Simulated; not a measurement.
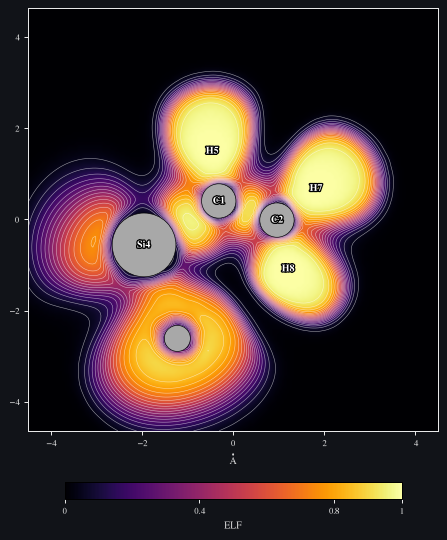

C2H4ClSi (SMILES C=C[SiH-]Cl) (charge −1). ELF on the plane of atoms C2, C1 and H5. Grey discs cover the atomic cores.

Geometry: PBE0-D3(BJ)/def2-SVPD.

Level of theory: isolated molecule in a Gaussian basis; Kohn-Sham density functional theory, functional PBE0.

```yaml
atoms:
  - { symbol: C, position_ang: [-0.0526, -0.1780, 0.2361] }
  - { symbol: C, position_ang: [-0.1227, -0.3740, 1.5640] }
  - { symbol: Cl, position_ang: [-0.5593, 2.9145, 0.7451] }
  - { symbol: Si, position_ang: [-0.5726, 1.3111, -0.8431] }
  - { symbol: H, position_ang: [0.2530, -1.0509, -0.3685] }
  - { symbol: H, position_ang: [0.8560, 1.5889, -1.3535] }
  - { symbol: H, position_ang: [0.1170, -1.3374, 2.0313] }
  - { symbol: H, position_ang: [-0.4170, 0.4405, 2.2341] }
```

Question: What does the map show?

Answer: The plane passes through C, Si and H nuclei.
C–C (1.34 Å): the ELF peaks at about 0.90 between the atoms; a multiple bond.
C–Si (1.91 Å): the ELF peaks at about 0.95 between the atoms, as expected for a shared electron pair.
C–H (1.10 Å): the ELF climbs to about 1 towards the hydrogen, as it does in any bond to H; a covalent bond by its length.
The ELF also peaks beside Cl3, away from the bonds: lone-pair regions.

Cost: the run behind this (8 atoms in its input) took 5.4 s on 2 threads of Arm Neoverse V2. Command: `dft run input.yaml --threads 2 --pin off --max-ram 4350MiB --events-out events.jsonl --progress --plain --runs-dir runs`. The host was shared, and the program was a development build.
